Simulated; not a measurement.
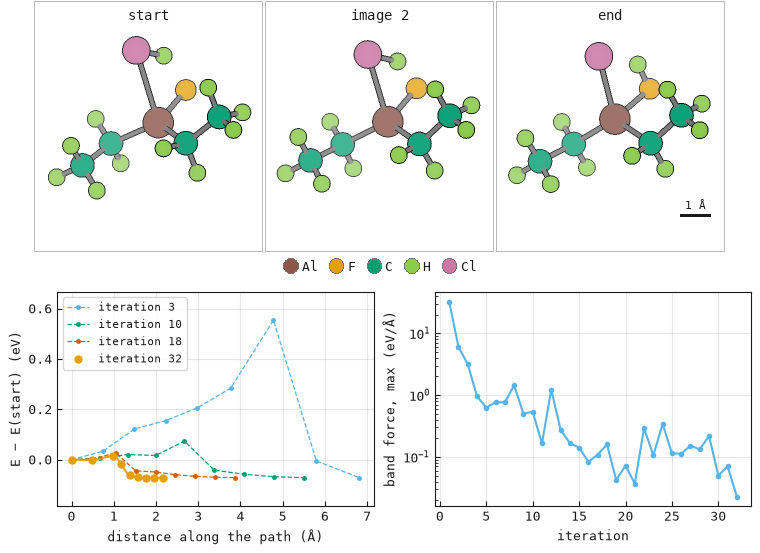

A search for the minimum-energy path of C$_{4}$H$_{11}$AlClF by the nudged elastic band. Images are numbered from 0 (start) to 8 (end). The plot follows the band through its iterations. A ball-and-stick model, seen at a tilt.

Theory: RKS PBE-D4/6-31G*. Set-up: 7 movable images; climbing image; force threshold 0.05 eV/Å; iteration limit 60; starting path through a guess of the saddle point.

**Did the band converge, and can the barrier be trusted?**

The run is converged, with reservations. The band converged in 32 iterations. The largest component of the band force went from 33 to 0.023 eV/Å. The climbing image converged on the top of the path. Its vibrational analysis gives one imaginary mode (252i cm⁻¹), as a transition state must have. So low a barrier is close to what the force threshold can resolve. The first iteration put the highest image at 10.859 eV. Forward barrier 0.015 eV, backward barrier 0.087 eV, with image 2 at the top; the reaction energy is −0.071 eV.

The run took 7.6 min on 4 threads of Arm Neoverse V1 (shared host), peak memory 0.22 GiB.
